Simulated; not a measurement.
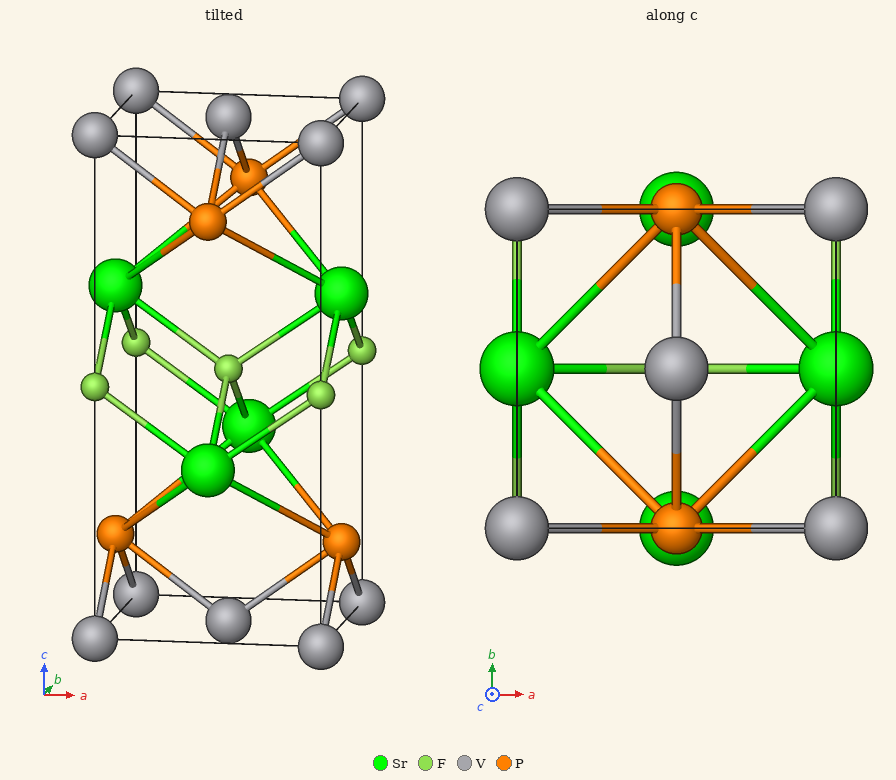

Shown here is a ball-and-stick view of the crystal, taken slightly off an axis and along the c axis. One conventional unit cell is outlined, and atoms on its boundary appear in each equivalent place. Cell: a = 4.01 Å, b = 4.01 Å, c = 8.95 Å, α = 90.00°, β = 90.00°, γ = 90.00°.

Note that this is a generated cell, made by putting these elements into a known structure type (the compound may or may not exist in this form), and that it hasn't been relaxed. It was run through an electronic-structure code as a DFT input.

State composition, symmetry and coordination.

The material is SrVPF. Its lattice is primitive tetragonal, its space group P4/nmm (No. 129). The cell comprises 2 formula units: 2 Sr, 2 V, 2 P, 2 F. Around each Sr lie four F and four P (about 2.5 Å to F, 3.3 Å to P). Each F has four Sr in a tetrahedral arrangement at about 2.5 Å. V is linked to four P in a tetrahedral arrangement at about 2.5 Å. P is linked to four Sr and four V (about 3.3 Å to Sr, 2.5 Å to V). Not all metal-metal contacts are counted. With all bonds counted the structure is a three-dimensional framework. Leaving out the bonds to Sr, what remains is VP layers parallel to (001).

Method: DFT, PAW plane waves, PBE+U; a cutoff energy of 420 eV, a 5×5×2 k-point grid, Fermi-Dirac smearing of 0.11 eV, U_eff = 1.11 eV on V d, spinor wavefunctions.

Which atoms carry magnetic moments in this run, and how do they order?

The state reached is antiferromagnetic. Sizes: V 1.4 μB; net moment 0.0 μB in the run's cell of 8 atoms.

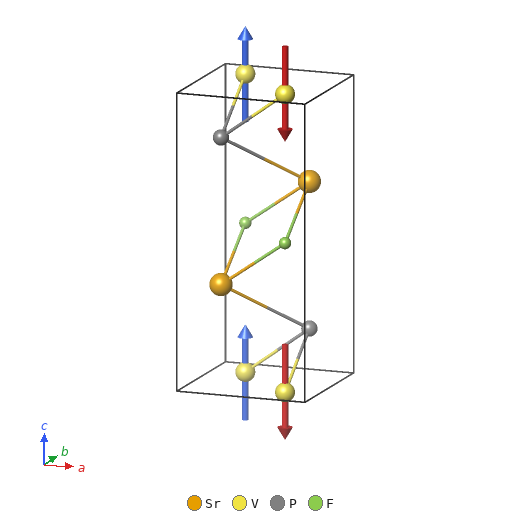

Site moments above 0.25 μB as arrows, small induced ones on non-metal atoms left out (red along the largest or up, blue against, purple across). The run's cell of 8 atoms is drawn, so axes and origin can differ from the first picture.

What is the electronic character?

A metal: bands cross the Fermi level.

What are the atomic charges by Bader's partition?

Sr +1.55 e; V +0.90 e; P -1.60 e; F -0.84 e.

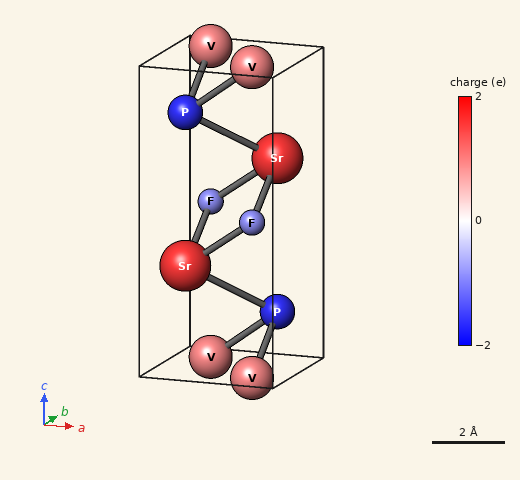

The atoms coloured by those charges. The run's cell of 8 atoms is drawn, so axes and origin can differ from the first picture.

Are forces and stress small enough to call this relaxed?

No. The largest force is 0.72 eV/Å, on P. The pressure is 0.2 GPa. The stress isn't hydrostatic: its largest component is 1.6 GPa.

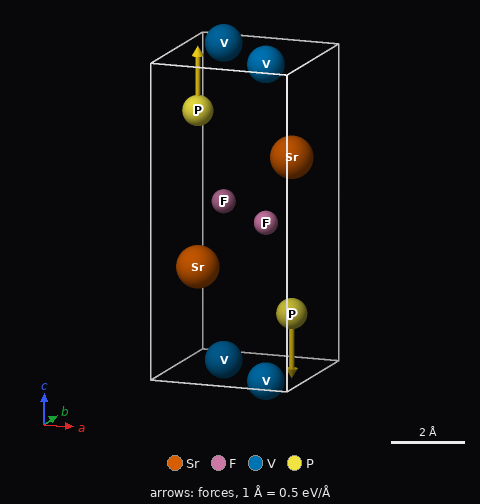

The forces as arrows. The run's cell of 8 atoms is drawn, so axes and origin can differ from the first picture.

Run time: the run behind this (8 atoms in its input) took 33 s of wall time on 4 threads (processor not recorded). The program was a development build.
